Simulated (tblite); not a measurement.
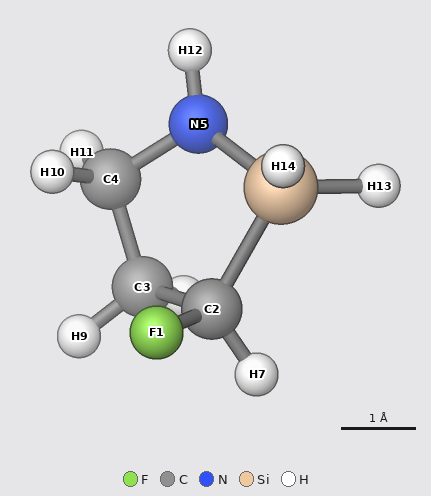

**Figure 1.** The input geometry (ball-and-stick view, seen at a tilt; atoms are numbered from 1 in the order of the input).

## Run report: C₃H₈FNSi, molecular dynamics

- system: C₃H₈FNSi
- method: GFN2-xTB Langevin dynamics, gas phase (tblite 0.8.0)

It belongs to a series of runs on one base structure; here: constitutional isomer.

### The input
```
{"job": {"kind": "md", "xc": "GFN2-xTB", "basis": "xTB", "temperature": 300, "steps": 2000, "every": 50}, "charge": 0, "multiplicity": 1}
F     -0.390121    -1.384942     1.654856
C     -0.249826    -1.218420     0.278458
C     -1.214212    -0.141873    -0.200809
C     -0.550362     1.214871     0.022174
N      0.838211     1.055204    -0.374181
Si     1.489948    -0.507131    -0.106736
H     -0.493668    -2.193182    -0.150165
H     -1.380475    -0.291468    -1.268149
H     -2.169468    -0.206270     0.321662
H     -0.637671     1.506034     1.077058
H     -1.024617     1.990334    -0.586991
H      1.366106     1.911191    -0.395604
H      2.057420    -1.032354    -1.348258
H      2.358056    -0.702467     1.054517
```

The first line tells a small driver script what to run in tblite; the rest is the geometry in Å.

Hardware: 1 CPU thread, shared host.

Command:
```bash
OMP_NUM_THREADS=1 python <driver script> task.json out
```

### Output
```
t/fs     T/K      E/eV
    0.0   232.4   -541.67275
   25.0   172.3   -541.46616
   50.0   218.5   -541.41208
   75.0   263.2   -541.42544
  100.0   232.0   -541.22147
  125.0   262.9   -541.45972
  150.0   237.4   -541.39640
  175.0   197.4   -541.21895
  200.0   283.9   -541.27776
  225.0   296.4   -541.32867
  250.0   223.6   -541.18551
  275.0   319.0   -541.31636
  300.0   250.6   -541.27712
  325.0   233.6   -541.23217
  350.0   275.5   -541.19490
  375.0   317.6   -541.17709
  400.0   243.0   -541.05577
  425.0   269.2   -541.07009
  450.0   325.0   -541.10366
  475.0   306.8   -541.23911
  500.0   290.7   -541.13399
  525.0   281.6   -541.11270
  550.0   336.1   -541.14892
  575.0   348.5   -541.28921
  600.0   381.5   -541.31024
  625.0   255.0   -541.06778
  650.0   387.2   -541.17291
  675.0   311.2   -541.16548
  700.0   343.3   -541.01567
  725.0   271.9   -540.85512
  750.0   227.8   -541.10012
  775.0   302.9   -541.26449
  800.0   304.9   -541.14488
  825.0   235.9   -541.13951
  850.0   315.3   -541.32806
  875.0   229.5   -541.29115
  900.0   222.5   -541.19229
  925.0   243.4   -541.10906
  950.0   285.3   -541.15470
  975.0   291.3   -541.23497
 1000.0   318.8   -541.23757
```

### Trajectory as extended XYZ (Å, eV, eV/Å), 15 of the 41 frames kept, from step=0 to step=40
```
14
Properties=species:S:1:pos:R:3:forces:R:3 step=0 time_fs=0.0 energy=-541.67275 temperature=232.4
F    -0.3901   -1.3849    1.6549    0.0022   0.0011  -0.0027
C    -0.2498   -1.2184    0.2785   -0.0038  -0.0014  -0.0006
C    -1.2142   -0.1419   -0.2008   -0.0017  -0.0023   0.0017
C    -0.5504    1.2149    0.0222   -0.0064  -0.0018   0.0004
N     0.8382    1.0552   -0.3742   -0.0012  -0.0002  -0.0017
Si    1.4899   -0.5071   -0.1067    0.0014   0.0013  -0.0017
H    -0.4937   -2.1932   -0.1502   -0.0013  -0.0005   0.0009
H    -1.3805   -0.2915   -1.2681    0.0022   0.0028   0.0062
H    -2.1695   -0.2063    0.3217    0.0026   0.0013  -0.0013
H    -0.6377    1.5060    1.0771   -0.0017  -0.0025  -0.0003
H    -1.0246    1.9903   -0.5870    0.0017  -0.0006  -0.0016
H     1.3661    1.9112   -0.3956    0.0051   0.0052  -0.0001
H     2.0574   -1.0324   -1.3483    0.0019  -0.0018  -0.0009
H     2.3581   -0.7025    1.0545   -0.0011  -0.0007   0.0018
14
Properties=species:S:1:pos:R:3:forces:R:3 step=3 time_fs=75.0 energy=-541.42544 temperature=263.2
F    -0.6291   -1.2777    1.6554   -0.1109  -0.1384   0.6495
C    -0.4744   -1.1863    0.2852   -0.6145   1.4047   0.5957
C    -1.3461   -0.0213   -0.2097   -0.7451  -1.3856  -0.1425
C    -0.5720    1.2554   -0.0393   -0.8055   0.6857   1.0088
N     0.8121    0.9787   -0.2908   -0.3817  -0.0726  -0.2041
Si    1.2696   -0.6436   -0.0307    1.5489   0.6266   0.6064
H    -0.7495   -2.1265   -0.0785   -0.6683  -1.3636  -0.7266
H    -1.5747   -0.2318   -1.2489    0.2286   0.1378  -0.4431
H    -2.3397   -0.0318    0.2801    0.5766   0.1960   0.1553
H    -0.7343    1.5980    1.0184    0.1657   0.0297  -0.5641
H    -0.9974    2.0175   -0.7082    0.3466   0.0411   0.0736
H     1.3707    1.7941   -0.3983    0.4079   0.2738   0.0222
H     1.8978   -1.0144   -1.2501    0.3658  -0.5379  -0.7780
H     2.1203   -0.9770    1.1458   -0.3142   0.1028  -0.2530
14
Properties=species:S:1:pos:R:3:forces:R:3 step=6 time_fs=150.0 energy=-541.39640 temperature=237.4
F    -0.9150   -1.3760    1.6938    0.1851  -0.2588  -0.0539
C    -0.5303   -1.2932    0.3628   -0.5938  -0.0586  -0.3707
C    -1.2983   -0.1331   -0.2724    0.2440   0.8534   0.8782
C    -0.4652    1.1683   -0.1246    0.2764  -0.2568  -0.0737
N     0.9602    0.8058   -0.0984   -1.5780   0.1884  -0.1682
Si    1.2741   -0.8373    0.1163    1.5800  -0.2648   0.7086
H    -0.7611   -2.2618   -0.1194   -0.2802   0.3375   0.3902
H    -1.4787   -0.3335   -1.2941   -0.1955  -0.2624  -1.0543
H    -2.2444    0.0328    0.2565    0.0345  -0.2415  -0.2181
H    -0.7450    1.6155    0.8281    0.0189   0.2945   0.1712
H    -0.6107    1.9314   -0.9261   -0.2160  -0.6749   0.3592
H     1.5037    1.6259   -0.1228    0.9241   0.4627   0.0457
H     1.8900   -1.3707   -1.0703    0.0248  -0.3413  -0.6311
H     2.1958   -1.2664    1.1966   -0.4244   0.2227   0.0170
14
Properties=species:S:1:pos:R:3:forces:R:3 step=9 time_fs=225.0 energy=-541.32867 temperature=296.4
F    -0.9470   -1.5148    1.5474   -0.1085  -0.5084   0.2011
C    -0.5773   -1.5591    0.2099   -0.1873  -0.2370  -0.4998
C    -1.1780   -0.3467   -0.4154    1.0833   2.2785  -0.3132
C    -0.3121    0.8728    0.0856   -1.2462   0.0402  -1.0231
N     1.0383    0.4944   -0.0747    1.5359  -1.0178   0.0492
Si    1.3355   -1.1917    0.1805   -1.0414   0.4581   1.1840
H    -1.1057   -2.4022   -0.2869    0.7561  -0.1843   0.6973
H    -1.1359   -0.3501   -1.5213    0.2392  -0.2482   0.5258
H    -2.1895   -0.1437   -0.1471   -0.8530  -0.1856   0.3769
H    -0.5327    1.2092    1.0978   -0.3358  -0.2833   0.2406
H    -0.5235    1.6997   -0.5916   -0.1097   0.4209  -0.0431
H     1.7359    1.2112    0.0935   -0.3025  -0.1389  -0.0264
H     2.0041   -1.7449   -0.9195    0.6763  -0.5226  -1.1095
H     1.8670   -1.6339    1.4914   -0.1063   0.1286  -0.2597
14
Properties=species:S:1:pos:R:3:forces:R:3 step=11 time_fs=275.0 energy=-541.31636 temperature=319.0
F    -1.0135   -1.8689    1.4282    0.0922  -0.0561  -0.9306
C    -0.5884   -1.7224    0.0745   -0.1558   1.4354   0.5974
C    -1.1208   -0.3577   -0.4338   -0.8222   0.0684  -0.1858
C    -0.2662    0.7352    0.1484    0.1802   0.7773  -0.1640
N     1.0806    0.2702   -0.0593    1.3485   1.5277  -0.3570
Si    1.3154   -1.3822    0.0846    0.0210  -1.7520  -0.8326
H    -1.0189   -2.5369   -0.4880   -0.0018  -0.2985   0.0435
H    -1.1365   -0.2304   -1.5208    0.5146  -0.6410  -0.0125
H    -2.1494   -0.1328   -0.1689   -0.3930  -0.4720   0.4623
H    -0.4555    0.8396    1.1968   -0.2282  -0.0689   1.0136
H    -0.5178    1.7426   -0.2605    0.5309  -0.6551  -0.2896
H     1.8752    0.9215   -0.1063   -0.9378  -0.2028   0.1737
H     1.8337   -1.9721   -1.1863   -0.0245   0.2059   0.2775
H     2.0475   -1.9806    1.1936   -0.1241   0.1317   0.2041
14
Properties=species:S:1:pos:R:3:forces:R:3 step=14 time_fs=350.0 energy=-541.19490 temperature=275.5
F    -1.1124   -2.1825    1.1714   -0.1952   0.2113   0.3083
C    -0.5851   -1.7774   -0.0389    0.9317   1.2712   0.2920
C    -1.0373   -0.3750   -0.4193   -1.2723   0.7146   0.6556
C    -0.1248    0.6923    0.2019   -0.6165  -0.9486   1.6183
N     1.1959    0.1002    0.1554    1.5888   0.9215   1.5251
Si    1.3144   -1.5926    0.0754   -0.6302  -1.4307   0.9953
H    -0.9631   -2.4512   -0.7363   -0.5622  -1.3009  -1.2416
H    -1.0783   -0.2068   -1.4849    0.1539  -0.4110  -0.3672
H    -2.0732   -0.2659   -0.0361    0.3493   0.1928  -0.2107
H    -0.5742    0.9375    1.2356    1.0753  -0.4662  -0.8507
H    -0.0533    1.6279   -0.2983   -0.3308   0.7144  -0.7814
H     1.9251    0.5700    0.7438   -1.0113  -0.1975  -0.9259
H     1.8751   -2.1612   -1.1077    0.4996   0.0501  -0.7284
H     1.6794   -2.5215    1.2056    0.0199   0.6790  -0.2888
14
Properties=species:S:1:pos:R:3:forces:R:3 step=17 time_fs=425.0 energy=-541.07009 temperature=269.2
F    -1.2101   -2.2004    1.0365    0.0804   0.1632  -0.4746
C    -0.5297   -1.7717   -0.0879    1.0469   0.0401  -1.7585
C    -0.8864   -0.3026   -0.4850   -0.2765  -0.0346   1.2111
C     0.0722    0.6131    0.3186   -0.5637   0.4186  -1.9566
N     1.3274   -0.0289    0.2936    2.2905   1.7062   0.5630
Si    1.4266   -1.7067    0.2365   -0.9885  -0.9298   1.5245
H    -0.7228   -2.4937   -0.9523   -0.3660   0.7519   1.1425
H    -0.6837   -0.1024   -1.5388   -0.4071  -0.3943   0.1252
H    -1.9294   -0.0575   -0.1525    0.7245  -0.2916  -0.7345
H    -0.2590    0.6789    1.3003   -0.9242   0.4334   1.9697
H     0.1764    1.6530   -0.1161   -0.3436  -0.9152   0.2316
H     2.0290    0.6065    0.7306   -0.4557  -1.0222  -0.6040
H     2.5977   -1.9532   -0.5318    0.4059  -0.3046  -0.8262
H     1.6206   -2.5522    1.4797   -0.2230   0.3789  -0.4131
14
Properties=species:S:1:pos:R:3:forces:R:3 step=20 time_fs=500.0 energy=-541.13399 temperature=290.7
F    -1.2061   -2.1583    1.0160   -0.0017   0.3387   0.1133
C    -0.3977   -1.7501   -0.0220    1.3379   1.4276  -0.1075
C    -0.6593   -0.2874   -0.4869   -0.7504  -0.0381   0.9576
C     0.1677    0.5939    0.4414    1.0231  -0.6938   2.2989
N     1.5132   -0.0363    0.5323   -2.4304  -0.1760  -0.3059
Si    1.5134   -1.7032    0.4224   -0.7403  -1.7793   0.4317
H    -0.5922   -2.4121   -0.8138   -0.4324  -0.9748  -1.1082
H    -0.4249   -0.1497   -1.5591    0.1303  -0.1466   0.7046
H    -1.7177   -0.0383   -0.3197    0.1187  -0.0982  -0.2454
H    -0.2358    0.6332    1.5393    0.0634  -0.4359  -1.6604
H     0.3375    1.6259    0.2403   -0.2494   0.7304  -0.9352
H     2.2728    0.5446    0.5925    1.7329   1.5118   0.3035
H     2.4685   -2.0962   -0.5894    0.1330  -0.1529  -0.3456
H     1.6187   -2.6819    1.5472    0.0652   0.4870  -0.1016
14
Properties=species:S:1:pos:R:3:forces:R:3 step=23 time_fs=575.0 energy=-541.28921 temperature=348.5
F    -1.2160   -2.1454    0.8338    0.6139   0.2564  -0.9700
C    -0.3882   -1.6653   -0.2726   -1.6535  -1.5588   0.4771
C    -0.6266   -0.1850   -0.3867   -0.3806  -0.1234   0.3823
C     0.1122    0.4778    0.7781   -0.0873   0.5742  -0.6788
N     1.4208   -0.1293    0.8066   -0.1702  -0.2515  -0.1068
Si    1.4008   -1.7758    0.3672    1.4181  -0.9082  -1.0108
H    -0.7746   -2.2868   -1.1602    0.6757   0.9201   1.1499
H    -0.3085    0.0653   -1.3730    0.7150   0.6418  -0.5489
H    -1.6605    0.1224   -0.3174   -0.5505  -0.2787   0.0190
H    -0.4882    0.2790    1.6783    0.2424   0.2445   0.0166
H     0.1828    1.5702    0.5787    0.0379  -0.4771   0.3679
H     2.0456    0.1338    1.5313    0.2418   0.6201   0.5010
H     2.3931   -1.9779   -0.7738   -0.6128   0.1632   0.4582
H     1.8159   -2.7726    1.3725   -0.4897   0.1775  -0.0568
14
Properties=species:S:1:pos:R:3:forces:R:3 step=26 time_fs=650.0 energy=-541.17291 temperature=387.2
F    -1.3290   -2.1056    0.5526    0.5960   0.5160  -0.3788
C    -0.3678   -1.4126   -0.2795   -2.0953   0.6168   1.4314
C    -0.6906    0.0974   -0.1920    0.0480  -1.0067  -0.3056
C     0.2180    0.6679    0.8408   -0.1984   1.7355   1.7929
N     1.4156   -0.0689    0.9327    2.0426  -1.1899  -0.0532
Si    1.3143   -1.7153    0.4398    1.2322   0.0622  -0.5191
H    -0.5958   -1.8124   -1.2121   -0.2355  -0.5275  -1.7725
H    -0.4993    0.5908   -1.1320    0.1870  -0.1070  -0.4932
H    -1.7380    0.2484    0.0282   -0.2545  -0.0430   0.2274
H    -0.1827    0.6588    1.8848   -0.6263   0.2123  -0.6201
H     0.5025    1.7137    0.6246   -0.3590  -0.0056  -0.0638
H     2.0284    0.2670    1.6759   -0.1536  -0.1688  -0.5215
H     2.1876   -2.2880   -0.6858   -0.3467   0.5570   0.8512
H     1.1185   -2.5350    1.5970    0.1635  -0.6514   0.4248
14
Properties=species:S:1:pos:R:3:forces:R:3 step=29 time_fs=725.0 energy=-540.85512 temperature=271.9
F    -1.4248   -2.1388    0.3451    0.5393  -0.2575   0.0720
C    -0.3619   -1.4851   -0.2840    1.6250  -1.5805  -0.7490
C    -0.6367   -0.0391   -0.2149   -1.6185   1.7679  -0.7845
C     0.0845    0.5907    0.9579   -0.2751   1.7462   1.0109
N     1.4093    0.0268    0.9826    0.2492   0.7194   1.0163
Si    1.4348   -1.5907    0.5302    0.3991   0.0243  -2.8870
H    -0.3304   -1.9192   -1.3252   -0.2544   0.4971   0.7963
H    -0.3350    0.5866   -1.1184   -0.5323  -1.1938   0.7781
H    -1.7611   -0.0599   -0.0859    0.9503   1.0029  -0.2209
H    -0.5407    0.5847    1.9292    0.9767  -0.5930  -0.9897
H     0.2879    1.6681    0.7959   -0.6183  -0.0951  -0.1435
H     2.0998    0.5503    1.5324   -0.6043  -0.4994  -0.3722
H     2.4924   -1.6354   -0.6975   -1.0267  -0.2089   1.2968
H     1.4815   -2.5163    1.5643    0.1901  -1.3298   1.1762
14
Properties=species:S:1:pos:R:3:forces:R:3 step=31 time_fs=775.0 energy=-541.26449 temperature=302.9
F    -1.2478   -2.2305    0.5327   -0.3554  -0.0359  -0.0036
C    -0.3717   -1.5456   -0.3023    0.4453   2.5303   2.8579
C    -0.6530    0.0185   -0.1422   -0.5222  -0.8566  -1.0290
C     0.0849    0.6219    1.0171   -0.4026   0.6279   0.5021
N     1.3635    0.0212    1.1044    1.0441  -1.4776  -0.1056
Si    1.3381   -1.6345    0.5747    0.9696   0.3041  -1.0210
H    -0.5581   -1.8964   -1.2563   -0.1885  -0.5124  -1.8464
H    -0.3590    0.5517   -1.0369    0.3742  -0.2713  -0.4718
H    -1.7163    0.2263   -0.0548   -0.2683  -0.2894   0.1822
H    -0.4892    0.4472    1.9238   -0.2852   0.1240   0.4149
H     0.2507    1.7049    0.9038   -0.4042  -0.0541  -0.0876
H     1.8817    0.2836    1.9285    0.0416   0.0913  -0.0561
H     2.3799   -1.6619   -0.5559   -0.5371  -0.1980   0.8827
H     1.2767   -2.6440    1.6375    0.0888   0.0176  -0.2188
14
Properties=species:S:1:pos:R:3:forces:R:3 step=34 time_fs=850.0 energy=-541.32806 temperature=315.3
F    -1.3392   -2.0096    0.7290    0.2087  -0.3412   0.2803
C    -0.3632   -1.5171   -0.1344   -0.2299  -0.8691  -0.5027
C    -0.5600   -0.0425   -0.1732   -1.5900   0.9013  -0.3181
C     0.0137    0.3967    1.1261    0.2640   1.7382   1.2353
N     1.2911   -0.2110    1.3049    1.5601  -1.2091  -0.1160
Si    1.4428   -1.7365    0.4909   -0.4653   0.7976  -0.1951
H    -0.5680   -2.0348   -1.0646   -0.1107   0.0205  -0.4492
H    -0.0487    0.4507   -1.0075   -0.0979  -0.2915   0.1198
H    -1.6657    0.2677   -0.1708    1.3046  -0.5503  -0.3248
H    -0.6246    0.1797    1.9752   -0.5602  -0.4196   0.1838
H     0.1151    1.4846    1.1540    0.1964   0.3372  -0.1138
H     1.8696    0.0503    2.1040   -0.5776   0.1144  -0.4184
H     2.2851   -1.5852   -0.7449   -0.1364  -0.2242   0.6205
H     1.4783   -2.9516    1.2938    0.2344  -0.0039  -0.0017
14
Properties=species:S:1:pos:R:3:forces:R:3 step=37 time_fs=925.0 energy=-541.10906 temperature=243.4
F    -1.2794   -2.0964    0.6388    0.7104   0.5945  -0.5561
C    -0.3920   -1.3500   -0.2226   -1.2622  -2.2125  -0.4283
C    -0.6640    0.0979   -0.1013    0.1003   1.1724  -0.7929
C     0.1401    0.6122    1.0724   -0.0918   1.0003   2.4157
N     1.3211   -0.2206    1.2770   -1.1777  -0.2399  -0.0985
Si    1.3877   -1.6320    0.3310    1.3838  -0.8097  -0.2087
H    -0.6210   -1.7842   -1.2192   -0.0612   0.4238   0.3606
H    -0.2006    0.5740   -0.9916   -0.4224  -0.2075   0.1588
H    -1.7402    0.3385   -0.0971    0.4620  -0.0514   0.2380
H    -0.4418    0.6298    2.0852    0.5272  -0.2167  -1.5691
H     0.5298    1.6544    0.9640   -0.7010  -0.5073  -0.2306
H     2.1162    0.3339    1.2850    1.5923   0.9216   0.4974
H     2.5439   -1.4782   -0.6775   -0.9498  -0.2591   0.4123
H     1.5427   -2.8882    1.1025   -0.1100   0.3916  -0.1987
14
Properties=species:S:1:pos:R:3:forces:R:3 step=40 time_fs=1000.0 energy=-541.23757 temperature=318.8
F    -1.1708   -2.0462    0.7991   -0.5345  -0.3937   0.5784
C    -0.4644   -1.3824   -0.1947    0.8594  -1.7389   0.2372
C    -0.7163    0.0395   -0.0278   -0.9987   1.7044   0.0053
C     0.0035    0.4830    1.2067    2.2654   0.0994   0.3324
N     1.3663   -0.1189    1.1127   -0.7799   1.0360  -0.1093
Si    1.3707   -1.6029    0.3538    0.1090  -1.4966  -1.1611
H    -0.8480   -1.8482   -1.0867    0.0823   0.0994  -0.6819
H    -0.4239    0.6369   -0.8866    0.2719  -0.1140  -0.1560
H    -1.7617    0.2382    0.1542   -0.7158   0.0295  -0.1525
H    -0.3708   -0.0013    2.1077   -0.7822   0.7836   0.0729
H     0.1391    1.5832    1.2081   -0.4065  -0.5760   0.5482
H     2.0957    0.3475    1.5880    0.4535   0.3265   0.4658
H     2.2354   -1.5090   -0.8364    0.0454  -0.2056   0.1768
H     1.3923   -2.8816    1.1159    0.1306   0.4460  -0.1564
```

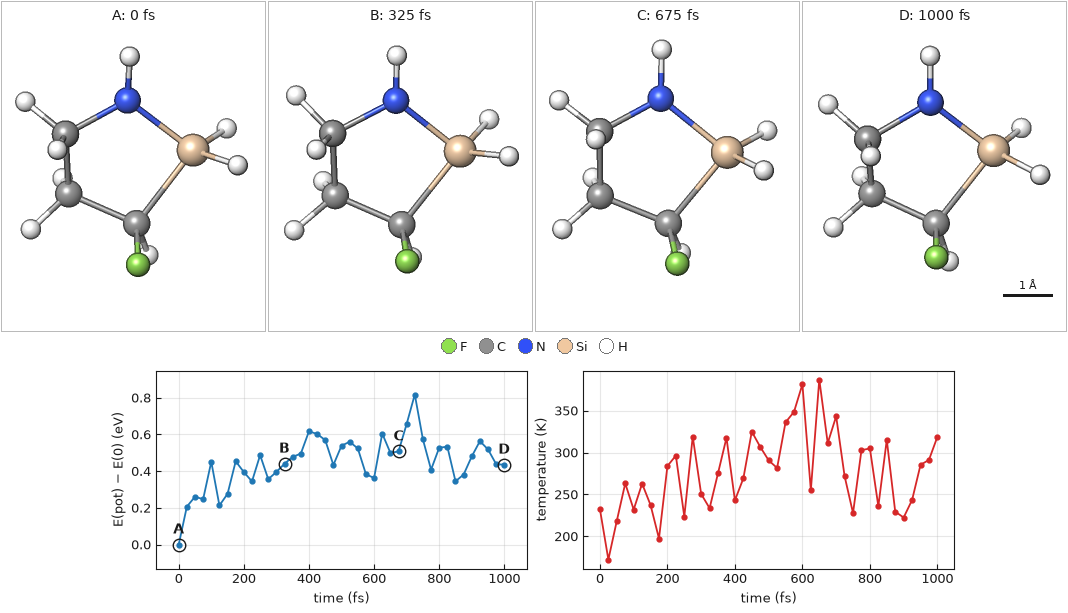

**Figure 2.** Frames of the molecular dynamics (ball-and-stick, seen at a tilt) above the curves, on which the letters mark them. The trajectory kept here has 41 frames over 1000 fs. The temperature starts at 232 K, ranges from 172 to 387 K and averages 295 K over the second half. The potential energy ends 0.435 eV above its first value. After an unweighted best fit of the last frame on the first, the root-mean-square displacement is 0.13 Å, and H10 has moved furthest (0.23 Å).

### Results in brief

| quantity | value |
| --- | --- |
| outcome | finished |
| mean temperature over the second half | 295 K |
| trajectory | 41 frames kept, 1000 fs |
| wall time | 28 s |
| peak memory | 0.18 GiB |

Hardware used: one thread of AMD EPYC. The machine was shared with other jobs.
